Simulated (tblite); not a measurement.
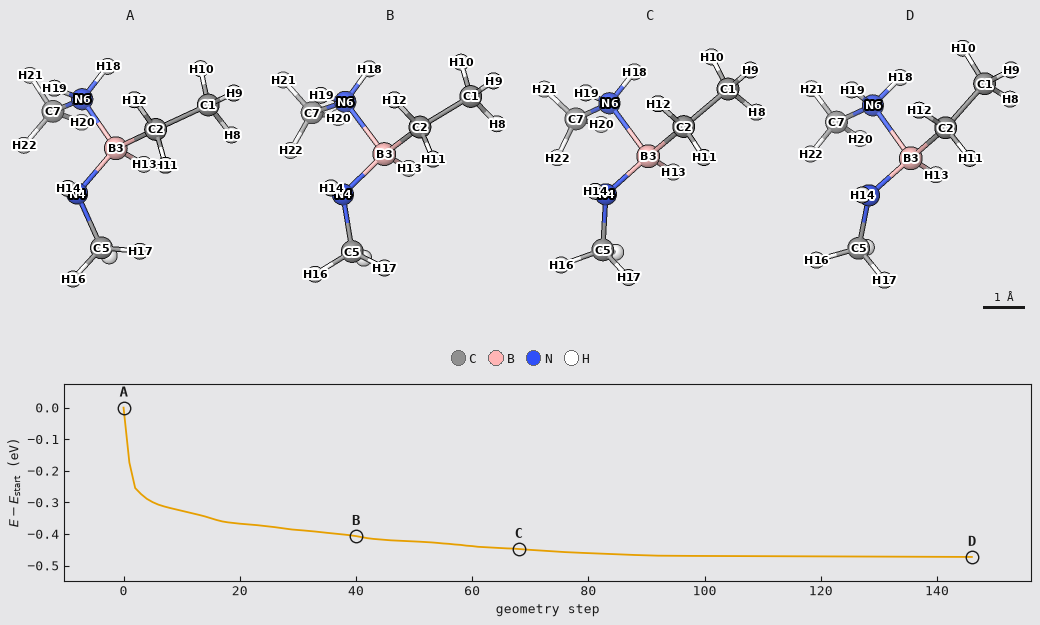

Frames of a relaxation of C4H15BN2, marked on the history of the run. The picture is a ball-and-stick view, seen at a tilt.

Level of theory: GFN2-xTB geometry optimisation, gas phase (tblite 0.8.0). 

### What happens along the run?

Over 146 geometry steps the energy falls by 0.473 eV. The largest move after the best rigid fit is that of an H atom, 1.18 Å. By element the largest moves are H 1.18 Å, C 0.60 Å, B 0.46 Å, N 0.34 Å. Near-neighbour distances that change, for instance: B–N 1.543 → 1.757 Å, B–N 1.549 → 1.471 Å, C–N 1.480 → 1.441 Å, C–H 1.123 → 1.088 Å. Among the angles between lasting bonds that change: B–N–C 111.5° → 123.7°, C–B–H 108.2° → 115.9°, N–B–H 109.7° → 102.4°. Among other motions, groups turn about B–C by about 25°. The run took 3.1 s on 1 thread of Intel(R) Xeon(R) Processor @ 2.50GHz (shared host). From step 0 to 40: an H atom moves most (0.56 Å), energy −0.407 eV. From step 40 to 68: H atoms move most (0.50 Å), energy −0.041 eV. From step 68 to 146: an H atom moves most (0.43 Å), energy −0.025 eV.

```json
{"step": "0", "E − E(0), eV": "0.0000"}
{"step": "1", "E − E(0), eV": "-0.1736"}
{"step": "2", "E − E(0), eV": "-0.2545"}
{"step": "3", "E − E(0), eV": "-0.2734"}
{"step": "4", "E − E(0), eV": "-0.2885"}
{"step": "5", "E − E(0), eV": "-0.2991"}
{"step": "6", "E − E(0), eV": "-0.3071"}
{"step": "7", "E − E(0), eV": "-0.3128"}
{"step": "8", "E − E(0), eV": "-0.3177"}
{"step": "9", "E − E(0), eV": "-0.3220"}
{"step": "10", "E − E(0), eV": "-0.3264"}
{"step": "17", "E − E(0), eV": "-0.3602"}
{"step": "24", "E − E(0), eV": "-0.3740"}
{"step": "31", "E − E(0), eV": "-0.3888"}
{"step": "39", "E − E(0), eV": "-0.4040"}
{"step": "46", "E − E(0), eV": "-0.4200"}
{"step": "53", "E − E(0), eV": "-0.4266"}
{"step": "60", "E − E(0), eV": "-0.4383"}
{"step": "67", "E − E(0), eV": "-0.4461"}
{"step": "74", "E − E(0), eV": "-0.4552"}
{"step": "82", "E − E(0), eV": "-0.4623"}
{"step": "89", "E − E(0), eV": "-0.4670"}
{"step": "96", "E − E(0), eV": "-0.4693"}
{"step": "103", "E − E(0), eV": "-0.4697"}
{"step": "110", "E − E(0), eV": "-0.4699"}
{"step": "117", "E − E(0), eV": "-0.4704"}
{"step": "125", "E − E(0), eV": "-0.4711"}
{"step": "132", "E − E(0), eV": "-0.4713"}
{"step": "139", "E − E(0), eV": "-0.4720"}
{"step": "146", "E − E(0), eV": "-0.4726"}
```
